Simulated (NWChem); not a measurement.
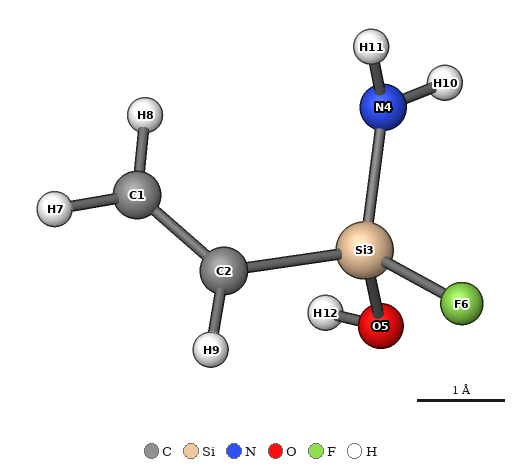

Figure 1. The input geometry (ball-and-stick view, seen at a tilt; atoms are numbered from 1 in the order of the input).

**Energy and gradient calculation, with input and output: C$_{2}$H$_{6}$FNOSi**

The run: energy and gradient calculation of C$_{2}$H$_{6}$FNOSi, SMILES C=C[Si](N)(O)F. Method and program: HF/def2-SVP, RHF (NWChem 7.3.0).

The geometry comes from this level: PBE0-D4/def2-TZVP.

## Input file
```
START mol
TITLE "C2H6FNOSi"
memory 2200 mb

GEOMETRY units angstrom noautosym nocenter noautoz
 C       -0.233200       1.783400      -0.671000
 C       -0.713500       1.005800       0.296800
 Si      -0.131200      -0.721300       0.596100
 N        1.406100      -0.924200      -0.100100
 O       -1.132100      -1.888600       0.038000
 F       -0.166900      -0.955100       2.174100
 H       -0.596500       2.793900      -0.837000
 H        0.547700       1.436800      -1.342200
 H       -1.499300       1.406400       0.935400
 H        1.776100      -1.851900      -0.233000
 H        2.141700      -0.259700       0.077600
 H       -1.321800      -1.880700      -0.900800
END

BASIS spherical bse
 * library def2-SVP
END

SCF
 thresh 1e-08
 maxiter 80
 print low
END

TASK scf gradient
```

Launch command:
```bash
nwchem mol.nw > mol.out
```

## Log
```
Northwest Computational Chemistry Package (NWChem) 7.3.0
             --------------------------------------------------------

           Job information
           ---------------

    nwchem branch   = 7.3.0
    use scalapack   = T
    input           = mol.nw
    prefix          = mol.
    data base       = ./mol.db
    status          = startup
    nproc           =        1

           Memory information
           ------------------

    heap     =     72089596 doubles =      550.0 Mbytes
    stack    =     72089601 doubles =      550.0 Mbytes
    global   =    144179200 doubles =     1100.0 Mbytes (distinct from heap & stack)
    total    =    288358397 doubles =     2200.0 Mbytes
    verify   = yes
    hardfail = no

           Directory information
           ---------------------

  0 permanent = .
  0 scratch   = .

                                NWChem Input Module
                                -------------------

                                     C2H6FNOSi
                                     ---------

 Scaling coordinates for geometry "geometry" by  1.889725989
 (inverse scale =  0.529177249)

                             Geometry "geometry" -> ""
                             -------------------------

 Output coordinates in angstroms (scale by  1.889725989 to convert to a.u.)

  No.       Tag          Charge          X              Y              Z
 ---- ---------------- ---------- -------------- -------------- --------------
    1 C                    6.0000    -0.23320000     1.78340000    -0.67100000
    2 C                    6.0000    -0.71350000     1.00580000     0.29680000
    3 Si                  14.0000    -0.13120000    -0.72130000     0.59610000
    4 N                    7.0000     1.40610000    -0.92420000    -0.10010000
    5 O                    8.0000    -1.13210000    -1.88860000     0.03800000
    6 F                    9.0000    -0.16690000    -0.95510000     2.17410000
    7 H                    1.0000    -0.59650000     2.79390000    -0.83700000
    8 H                    1.0000     0.54770000     1.43680000    -1.34220000
    9 H                    1.0000    -1.49930000     1.40640000     0.93540000
   10 H                    1.0000     1.77610000    -1.85190000    -0.23300000
   11 H                    1.0000     2.14170000    -0.25970000     0.07760000
   12 H                    1.0000    -1.32180000    -1.88070000    -0.90080000

      Atomic Mass
      -----------

      C                 12.000000
      Si                27.976930
      N                 14.003070
      O                 15.994910
      F                 18.998400
      H                  1.007825

 Effective nuclear repulsion energy (a.u.)     316.2640321909

            Nuclear Dipole moment (a.u.)
            ----------------------------
        X                 Y               Z
 ---------------- ---------------- ----------------
   -13.5782481457   -41.3704482598    43.4077618481

            XYZ format geometry
            -------------------
    12
 geometry
 C                    -0.23320000     1.78340000    -0.67100000
 C                    -0.71350000     1.00580000     0.29680000
 Si                   -0.13120000    -0.72130000     0.59610000
 N                     1.40610000    -0.92420000    -0.10010000
 O                    -1.13210000    -1.88860000     0.03800000
 F                    -0.16690000    -0.95510000     2.17410000
 H                    -0.59650000     2.79390000    -0.83700000
 H                     0.54770000     1.43680000    -1.34220000
 H                    -1.49930000     1.40640000     0.93540000
 H                     1.77610000    -1.85190000    -0.23300000
 H                     2.14170000    -0.25970000     0.07760000
 H                    -1.32180000    -1.88070000    -0.90080000

 ==============================================================================
                                internuclear distances
 ------------------------------------------------------------------------------
       center one      |      center two      | atomic units |  angstroms
 ------------------------------------------------------------------------------
    2 C                |   1 C                |     2.51553  |     1.33116
    3 Si               |   2 C                |     3.49038  |     1.84703
    4 N                |   3 Si               |     3.21206  |     1.69975
    5 O                |   3 Si               |     3.09123  |     1.63581
    6 F                |   3 Si               |     3.01530  |     1.59563
    7 H                |   1 C                |     2.05334  |     1.08658
    8 H                |   1 C                |     2.05316  |     1.08648
    9 H                |   2 C                |     2.05778  |     1.08893
   10 H                |   4 N                |     1.90402  |     1.00757
   11 H                |   4 N                |     1.90314  |     1.00710
   12 H                |   5 O                |     1.80999  |     0.95781
 ------------------------------------------------------------------------------
                         number of included internuclear distances:         11
 ==============================================================================

 ==============================================================================
                                 internuclear angles
 ------------------------------------------------------------------------------
        center 1       |       center 2       |       center 3       |  degrees
 ------------------------------------------------------------------------------
    2 C                |   1 C                |   7 H                |   122.25
    2 C                |   1 C                |   8 H                |   121.47
    7 H                |   1 C                |   8 H                |   116.27
    1 C                |   2 C                |   3 Si               |   123.39
    1 C                |   2 C                |   9 H                |   118.15
    3 Si               |   2 C                |   9 H                |   118.45
    2 C                |   3 Si               |   4 N                |   109.29
    2 C                |   3 Si               |   5 O                |   114.78
    2 C                |   3 Si               |   6 F                |   106.87
    4 N                |   3 Si               |   5 O                |   109.18
    4 N                |   3 Si               |   6 F                |   114.07
    5 O                |   3 Si               |   6 F                |   102.66
    3 Si               |   4 N                |  10 H                |   119.74
    3 Si               |   4 N                |  11 H                |   120.64
   10 H                |   4 N                |  11 H                |   111.26
    3 Si               |   5 O                |  12 H                |   116.72
 ------------------------------------------------------------------------------
                            number of included internuclear angles:         16
 ==============================================================================

 Summary of "ao basis" -> "" (spherical)
 ------------------------------------------------------------------------------
       Tag                 Description            Shells   Functions and Types
 ---------------- ------------------------------  ------  ---------------------
 *                          def2-SVP                  on all atoms

                      Basis "ao basis" -> "ao basis" (spherical)
                      -----
  [basis functions not shown]

 Summary of "ao basis" -> "ao basis" (spherical)
 ------------------------------------------------------------------------------
       Tag                 Description            Shells   Functions and Types
 ---------------- ------------------------------  ------  ---------------------
 C                          def2-SVP                 6       14   3s2p1d
 Si                         def2-SVP                 8       18   4s3p1d
 N                          def2-SVP                 6       14   3s2p1d
 O                          def2-SVP                 6       14   3s2p1d
 F                          def2-SVP                 6       14   3s2p1d
 H                          def2-SVP                 3        5   2s1p

                                 NWChem SCF Module
                                 -----------------

                                     C2H6FNOSi

  ao basis        = "ao basis"
  functions       =   118
  atoms           =    12
  closed shells   =    28
  open shells     =     0
  charge          =   0.00
  wavefunction    = RHF
  input vectors   = atomic
  output vectors  = ./mol.movecs
  use symmetry    = F
  symmetry adapt  = F

 Forming initial guess at       0.0s

 Starting SCF solution at       0.3s

       Final RHF  results
       ------------------

         Total SCF energy =   -596.719346668179
      One-electron energy =  -1453.767075088458
      Two-electron energy =    540.783696229390
 Nuclear repulsion energy =    316.264032190888

        Time for solution =     17.1s

                              NWChem Gradients Module
                              -----------------------

                         RHF ENERGY GRADIENTS

    atom               coordinates                        gradient
                 x          y          z           x          y          z
   1 C      -0.440684   3.370137  -1.268006    0.001273   0.001326  -0.001935
   2 C      -1.348319   1.900686   0.560871    0.001244  -0.006861   0.002850
   3 Si     -0.247932  -1.363059   1.126466    0.000140   0.000106   0.005410
   4 N       2.657144  -1.746485  -0.189162   -0.008779   0.002629  -0.000639
   5 O      -2.139359  -3.568937   0.071810    0.004544   0.000993   0.019083
   6 F      -0.315395  -1.804877   4.108453   -0.001103   0.001158  -0.010186
   7 H      -1.127222   5.279705  -1.581701   -0.000507   0.001137  -0.000047
   8 H       1.035003   2.715158  -2.536390    0.001002  -0.001269  -0.000618
   9 H      -2.833266   2.657711   1.767650   -0.000797  -0.000119   0.000804
  10 H       3.356342  -3.499584  -0.440306    0.001285  -0.004967  -0.000491
  11 H       4.047226  -0.490762   0.146643    0.003409   0.003948   0.001375
  12 H      -2.497840  -3.554008  -1.702265   -0.001710   0.001917  -0.015606

 Task  times  cpu:       23.7s     wall:       23.7s
 Total times  cpu:       23.7s     wall:       23.7s
```

## Summary

```csv
quantity,value
outcome,converged
total energy,−596.719347 hartree
basis functions,118
largest force,1.010 eV/Å
hardware,"1 thread of AMD EPYC (Zen 4), 16 GiB of memory available, shared host"
wall time,24 s
peak memory,0.1 GiB
```
